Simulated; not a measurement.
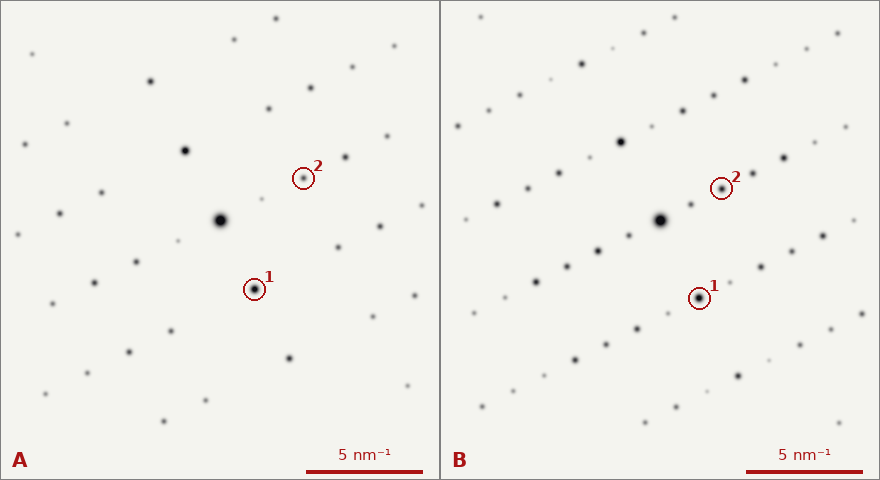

Kinematic electron diffraction patterns (200 kV, B = 0.5 Å², same scale) along [1-10] of the run's own cell, for the start and the end of one relaxation of CaSb2 with DFT PBE, scalar-relativistic, plane waves, PAW. k mesh 18×18×18. The start is a generated model structure, and the relaxation ends in the nearest stationary point of its symmetry, not necessarily the ground state. Spot 1 is 0 0 -1 and spot 2 is 2 2 -2 in both.

Start structure:

```
CELL_PARAMETERS angstrom
-1.87209 1.87209 6.66830
1.87209 -1.87209 6.66830
1.87209 1.87209 -6.66830
ATOMIC_POSITIONS crystal
Ca 0.00000 0.00000 0.00000
Sb 0.36500 0.36500 0.00000
Sb 0.63500 0.63500 0.00000
```

Q: Which pattern belongs to the start structure, and which to the relaxed one?

A: B is the start: its cell gives d(1) = 2.648 Å, d(2) = 3.334 Å and an angle of 90.0°. A is the relaxed structure, with d(1) = 2.982 Å (+12.6 %), d(2) = 2.469 Å (-25.9 %) and 90.0°.

Q: Name reflections whose intensity changes strongly on relaxation.

A: 1 1 -1 goes from 10 to 0.7 % of the strongest spot; 2 2 -2 goes from 37 to 14 % of the strongest spot; 2 2 -3 goes from 19 to 9.1 % of the strongest spot.

Q: What did the relaxation do to the structure and the energy?

A: The volume changed by -6.0 % to 29.28 Å³ an atom; with the mean shift removed, the atoms moved by up to 0.12 Å relative to the cell (Sb most); the space group stayed I4/mmm (No. 139); the free energy fell by 220 meV an atom. Relaxed cell: a = 5.769 Å, b = 5.769 Å, c = 5.769 Å, α = 137.12°, β = 137.12°, γ = 62.25°.

The PBE cell relaxation behind this (3 atoms in its input) took 15 min of wall time on one thread of Arm Neoverse V2, with a peak memory of 1 GiB. The command was `dft run input.yaml --threads 1 --pin off --max-ram 2560MiB --backend cpu --events-out ev --progress --plain --runs-dir out`. The host was shared, and the program was a development build.
